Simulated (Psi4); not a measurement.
**CH4BN (SMILES [BH3-][N+]#C): B3LYP/6-31G(d) (spherical functions)**

Aim: the vertical singlet–triplet gap of CH4BN at B3LYP/6-31G* (spherical functions), from 2 runs. 

The results are computed with Psi4 1.11.

1 further run of the same task is left out (set aside as unsound or not needed).

## Step 1: The system as given

CH4BN: 7 atoms, total charge 0, spin state singlet. As SMILES, `[BH3-][N+]#C`. Geometry: relaxed at GFN2-xTB.

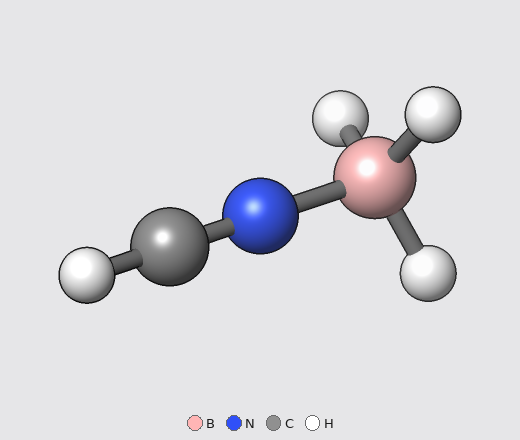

The structure, seen from a chosen angle (boron pink, nitrogen blue, carbon grey, hydrogen white).

## Step 2: The energy at B3LYP/6-31G(d) (spherical functions)

The input, ch4bn.json:

```json
{
 "schema_name": "qcschema_input",
 "schema_version": 1,
 "molecule": {
  "schema_name": "qcschema_molecule",
  "schema_version": 2,
  "symbols": ["B", "N", "C", "H", "H", "H", "H"],
  "geometry": [-1.28363426, 1.17040188, -0.51292836, 0.64836503, -0.59968569, 0.26066882, 2.18869969, -2.00072864, 0.87566129, -3.02392085, -0.07819687, -1.20621219, -0.37199259, 2.39311137, -2.16919772, -1.76080901, 2.39418851, 1.31547615, 3.60331088, -3.27909057, 1.43653201],
  "molecular_charge": 0,
  "molecular_multiplicity": 1,
  "fix_symmetry": "c1"
 },
 "driver": "energy",
 "model": {
  "method": "b3lyp",
  "basis": "6-31G*"
 },
 "keywords": {
  "puream": true,
  "e_convergence": 1e-09,
  "d_convergence": 1e-08,
  "scf_type": "pk",
  "dft_radial_points": 99,
  "dft_spherical_points": 590,
  "scf_properties": ["MAYER_INDICES", "DIPOLE", "LOWDIN_CHARGES"]
 }
}
```

Command:

```sh
$ psi4 --qcschema ch4bn.json -n 1 --memory 1600MB
```

stdout:

```text
Psi4 1.11 release

   => Loading Basis Set <=

    Name: 6-31G*
    Role: ORBITAL
    Keyword: BASIS

         ---------------------------------------------------------
                                   SCF
                              RKS Reference
                        1 Threads,   1525 MiB Core
         ---------------------------------------------------------

  ==> Geometry <==

    Molecular point group: c1
    Full point group: C1

    Geometry (in Bohr), charge = 0, multiplicity = 1:

       Center              X                  Y                   Z               Mass
    ------------   -----------------  -----------------  -----------------  -----------------
         B           -1.762295320972     1.610900221654    -0.704988027227    11.009305360000
         N            0.169703969028    -0.159187348346     0.068609152773    14.003074004430
         C            1.710038629028    -1.560230298346     0.683601622773    12.000000000000
         H           -3.502581910972     0.362301471654    -1.398271857227     1.007825032230
         H           -0.850653650972     2.833609711654    -2.361257387227     1.007825032230
         H           -2.239470070972     2.834686851654     1.123416482773     1.007825032230
         H            3.124649819028    -2.838592228346     1.244472342773     1.007825032230

  Running in c1 symmetry.

  Rotational constants: A =      4.24567  B =      0.30915  C =      0.30914 [cm^-1]
  Rotational constants: A = 127281.88027  B =   9267.95364  C =   9267.81724 [MHz]
  Nuclear repulsion =   59.851435529246331

  Charge       = 0
  Multiplicity = 1
  Electrons    = 22
  Nalpha       = 11
  Nbeta        = 11

  ==> Algorithm <==

  SCF Algorithm Type is PK.
  DIIS enabled.
  MOM disabled.
  Fractional occupation disabled.
  Guess Type is SAD.
  Energy threshold   = 1.00e-09
  Density threshold  = 1.00e-08
  Integral threshold = 1.00e-12

  ==> Primary Basis <==

  Basis Set: 6-31G*
    Blend: 6-31G*
    Number of shells: 26
    Number of basis functions: 50
    Number of Cartesian functions: 53
    Spherical Harmonics?: true
    Max angular momentum: 2

  ==> DFT Potential <==

   => LibXC <=

    Version 7.1.2

   => Composite Functional: B3LYP <=

    B3LYP Hyb-GGA Exchange-Correlation Functional

    Deriv               =              1
    GGA                 =           TRUE
    Meta                =          FALSE

    Exchange Hybrid     =           TRUE
    MP2 Hybrid          =          FALSE

   => Exchange Functionals <=

    0.0800   Slater exchange
    0.7200         Becke 88

   => Exact (HF) Exchange <=

    0.2000               HF

   => Correlation Functionals <=

    0.1900   Vosko, Wilk & Nusair (VWN5_RPA)
    0.8100   Lee, Yang & Parr

   => LibXC Density Thresholds  <==

    XC_HYB_GGA_XC_B3LYP:  1.00E-15

   => Molecular Quadrature <=

    Radial Scheme          =       TREUTLER
    Pruning Scheme         =           NONE
    Nuclear Scheme         =       TREUTLER

    Blocking Scheme        =         OCTREE
    BS radius alpha        =              1
    Pruning alpha          =              1
    Radial Points          =             99
    Spherical Points       =            590
    Total Points           =         387654
    Total Blocks           =           2824
    Max Points             =            256
    Max Functions          =             50
    Weights Tolerance      =       1.00E-15

  ==> Integral Setup <==

  Using in-core PK algorithm.
   Calculation information:
      Number of atoms:                   7
      Number of AO shells:              26
      Number of primitives:             61
      Number of atomic orbitals:        53
      Number of basis functions:        50

      Integral cutoff                 1.00e-12
      Number of threads:                 1

  Performing in-core PK
  Using 1626900 doubles for integral storage.
  We computed 61028 shell quartets total.
  Whereas there are 61776 unique shell quartets.

  ==> DiskJK: Disk-Based J/K Matrices <==

    J tasked:                  Yes
    K tasked:                  Yes
    wK tasked:                  No
    Memory [MiB]:              619
    Schwarz Cutoff:          1E-12

  Cached 100.0% of DFT collocation blocks in 0.513 [GiB].

  Minimum eigenvalue in the overlap matrix is 2.5074631985E-03.
  Reciprocal condition number of the overlap matrix is 5.5470541444E-04.
    Using symmetric orthogonalization.

  ==> Pre-Iterations <==

  SCF Guess: Superposition of Atomic Densities via on-the-fly atomic UHF (no occupation information).

   -------------------------
    Irrep   Nso     Nmo
   -------------------------
     A         50      50
   -------------------------
    Total      50      50
   -------------------------

  ==> Iterations <==

                        Total Energy        Delta E     RMS |[F,P]|

   @RKS iter SAD:  -119.51936228693934   -1.19519e+02   0.00000e+00
   @RKS iter   1:  -119.84706817619352   -3.27706e-01   1.22281e-02 ADIIS/DIIS
   @RKS iter   2:  -119.41267131973883    4.34397e-01   2.22494e-02 ADIIS/DIIS
   @RKS iter   3:  -120.04620485817973   -6.33534e-01   3.52662e-03 ADIIS/DIIS
   @RKS iter   4:  -120.06227362151742   -1.60688e-02   6.20134e-04 ADIIS/DIIS
   @RKS iter   5:  -120.06273752894060   -4.63907e-04   7.36261e-05 DIIS
   @RKS iter   6:  -120.06274390019068   -6.37125e-06   2.12799e-05 DIIS
   @RKS iter   7:  -120.06274437512531   -4.74935e-07   5.42152e-06 DIIS
   @RKS iter   8:  -120.06274440857356   -3.34483e-08   1.40553e-06 DIIS
   @RKS iter   9:  -120.06274441114061   -2.56705e-09   1.24770e-07 DIIS
   @RKS iter  10:  -120.06274441115998   -1.93694e-11   6.17125e-09 DIIS
  Energy and wave function converged.

  ==> Post-Iterations <==

   Electrons on quadrature grid:
      Ntotal   =   21.9999999481 ; deviation = -5.190e-08

    Orbital Energies [Eh]
    ---------------------

    Doubly Occupied:

       1A    -14.432757     2A    -10.290983     3A     -6.670218
       4A     -0.995835     5A     -0.677815     6A     -0.610441
       7A     -0.441884     8A     -0.441859     9A     -0.389450
      10A     -0.282804    11A     -0.282763

    Virtual:

      12A     -0.031529    13A     -0.031489    14A      0.055965
      15A      0.168328    16A      0.225992    17A      0.226078
      18A      0.265043    19A      0.280849    20A      0.414143
      21A      0.414162    22A      0.426276    23A      0.518841
      24A      0.518980    25A      0.657565    26A      0.780841
      27A      0.801943    28A      0.802123    29A      0.875286
      30A      0.927054    31A      0.927151    32A      1.003511
      33A      1.078639    34A      1.265333    35A      1.265504
      36A      1.434669    37A      1.434694    38A      1.439499
      39A      1.583627    40A      1.724068    41A      1.724904
      42A      1.807279    43A      1.808444    44A      1.923387
      45A      1.992540    46A      1.993062    47A      2.646019
      48A      2.646087    49A      2.781648    50A      3.410472

    Final Occupation by Irrep:
              A
    DOCC [    11 ]
    NA   [    11 ]
    NB   [    11 ]

  @RKS Final Energy:  -120.06274441115998

   => Energetics <=

    Nuclear Repulsion Energy =             59.8514355292463307
    One-Electron Energy =                -278.3897044877087410
    Two-Electron Energy =                 112.9339893782809270
    DFT Exchange-Correlation Energy =     -14.4584648309784853
    Empirical Dispersion Energy =           0.0000000000000000
    VV10 Nonlocal Energy =                  0.0000000000000000
    Total Energy =                       -120.0627444111599829

Computation Completed

Properties will be evaluated at   0.000000,   0.000000,   0.000000 [a0]

Properties computed using the SCF density matrix

 Multipole Moments:

 ------------------------------------------------------------------------------------
     Multipole            Electronic (a.u.)      Nuclear  (a.u.)        Total (a.u.)
 ------------------------------------------------------------------------------------

 L = 1.  Multiply by 2.5417464519 to convert [e a0] to [Debye]
 Dipole X            :          2.3387577           -0.8313729            1.5073849
 Dipole Y            :         -2.1445799            0.7708137           -1.3737662
 Dipole Z            :          0.9361318           -0.3347067            0.6014250
 Magnitude           :                                                    2.1263007

 ------------------------------------------------------------------------------------
  Lowdin Charges: (a.u.)
   Center  Symbol    Alpha    Beta     Spin     Total
       1     B     2.79289  2.79289  0.00000 -0.58578
       2     N     3.35724  3.35724  0.00000  0.28552
       3     C     3.00995  3.00995  0.00000 -0.01990
       4     H     0.48047  0.48047  0.00000  0.03906
       5     H     0.48043  0.48043  0.00000  0.03913
       6     H     0.48044  0.48044  0.00000  0.03913
       7     H     0.39858  0.39858  0.00000  0.20284

  Total alpha = 11.00000, Total beta = 11.00000, Total charge = -0.00000

  Mayer Bond Indices:

  Irrep: 1 Size: 7 x 7

                 1                   2                   3                   4                   5

    1     0.00000000000000     0.93748019699173     0.05094731800038     0.91129741612535     0.91100373011167
    2     0.93748019699173     0.00000000000000     2.56544407436255     0.01786656213965     0.01800068364335
    3     0.05094731800038     2.56544407436255     0.00000000000000     0.05654555955636     0.05673174498678
    4     0.91129741612535     0.01786656213965     0.05654555955636     0.00000000000000    -0.00561931339893
    5     0.91100373011167     0.01800068364335     0.05673174498678    -0.00561931339893     0.00000000000000
    6     0.91085007356214     0.01805094859311     0.05677541007396    -0.00559826500298    -0.00561842187478
    7     0.00178772544791     0.02367079943926     0.87189617142349     0.00019859964112     0.00020991031660

                 6                   7

    1     0.91085007356214     0.00178772544791
    2     0.01805094859311     0.02367079943926
    3     0.05677541007396     0.87189617142349
    4    -0.00559826500298     0.00019859964112
    5    -0.00561842187478     0.00020991031660
    6     0.00000000000000     0.00020204710004
    7     0.00020204710004     0.00000000000000

  Atomic Valences:

 #  #
 Irrep: 1
      1:    3.723366460239182
      2:    3.580513265169651
      3:    3.658340278403510
      4:    0.974690559060573
      5:    0.974708333784693
      6:    0.974661792451483
      7:    0.897965253368406

	total time  =          5 seconds =       0.08 minutes

    Psi4 run time: 0:00:05.02
```

The result, in JSON:

```text
{
 "driver": "energy",
 "model": {
  "method": "b3lyp",
  "basis": "6-31G*"
 },
 "success": true,
 "return_result": -120.06274441115998,
 "properties": {
  "calcinfo_nbasis": 50,
  "calcinfo_nmo": 50,
  "calcinfo_nalpha": 11,
  "calcinfo_nbeta": 11,
  "calcinfo_natom": 7,
  "nuclear_repulsion_energy": 59.85143552924633,
  "return_energy": -120.06274441115998,
  "scf_one_electron_energy": -278.38970448770874,
  "scf_two_electron_energy": 112.93398937828093,
  "scf_xc_energy": -14.458464830978485,
  "scf_dipole_moment": [1.5073848577822453, -1.3737662434435984, 0.6014250354257024],
  "scf_total_energy": -120.06274441115998,
  "scf_iterations": 10
 }
}
```

It took 6 s on 1 thread of Intel Xeon 6975P-C (Granite Rapids), shared host; peak memory 0.77 GiB.

(Continued in part 2 of 2.)
